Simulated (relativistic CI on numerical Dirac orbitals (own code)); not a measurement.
**Relativistic CI calculation, with input and output: Mn⁴⁺**

Mn⁴⁺. Computed at this level: Dirac-Coulomb-Breit CI, KLI orbitals optimised for each configuration, model QED (radiative potential, 1s self-energy scaled to tabulated hydrogen-like ionisation energies), valence Slater integrals scaled by 0.9, multiplet model of core-to-valence dipole absorption in a parametric crystal field (relativistic CI on numerical Dirac orbitals, in-house).

**The input**
```
atom Mn  Z=25  charge=4  electrons=21
nucleus A=55  rms_radius_fm=3.7057
hamiltonian dirac-coulomb  breit=on  qed=on  c_scale=1
orbitals kli  potential=per-configuration
slater_scale 0.9
correlation none
mixing on
configurations
  [Ar] 3d3
  [Ne] 3s2 3p5 3d4
end
absorption M2,3 T=300 lorentz=1.2 gauss=0.3
crystal_field Td 10Dq=-7800
```

Hardware: 1 CPU thread, shared host.

The program writes its results to a structured record and prints no log; tables and figures of this report are taken from that record.

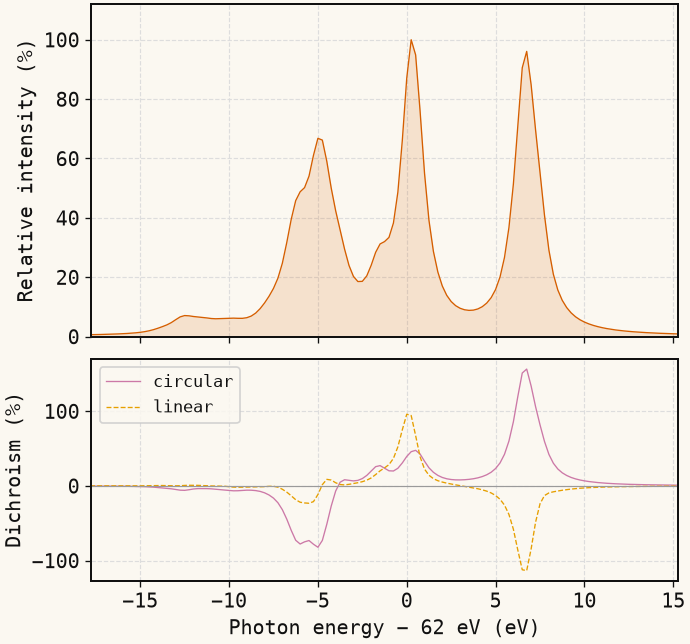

*M₂,₃ X-ray absorption of Mn⁴⁺ (manganese, Z = 25), [Ar] 3d³, in a field of Td symmetry with 10Dq = −7,800 cm⁻¹. Multiplet model: relativistic Dirac–Coulomb–Breit theory, one configuration a step, Slater integrals scaled by 0.9, 300 K, Voigt broadening (Lorentzian 1.2 eV, Gaussian 0.3 eV full widths), computed with a radial Dirac CI code. Dichroism is for the ground state at zero temperature, magnetised by an exchange field of 10 meV on Sz (linear: z less the mean of x and y).*

The main maxima lie at 49.6 eV (7), 57.1 eV (67), 62.3 eV (100) and 68.7 eV (96), heights in % of the largest; the centroid is at 62.0 eV. The ground state has S = 1.50. The circular dichroism (Δm = −1 less Δm = +1) is largest at 68.8 eV, 156 % of the isotropic maximum. The magnetised ground state has ⟨Lz⟩ = 1.63 and ⟨Sz⟩ = −1.48.

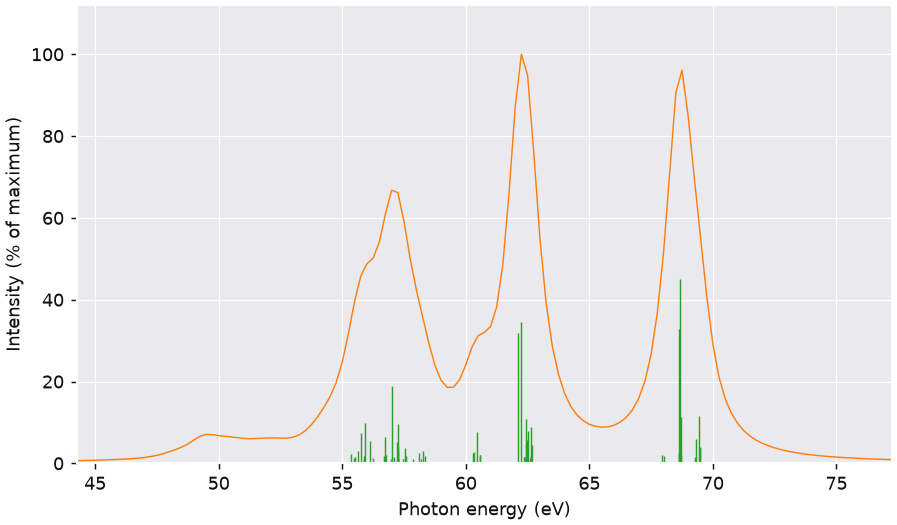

*Sticks are the strongest transitions, on a scale of their own.*

The ground state has S = 1.50.

**Key numbers**

- outcome: converged
- CPU time: 1.2 s

**Notes**

To bear in mind: free-ion energies, so absolute edge positions are off by a few eV from solids; core and valence shell share one n, so the strongest features autoionise and are far broader and can lie several eV off in experiment.
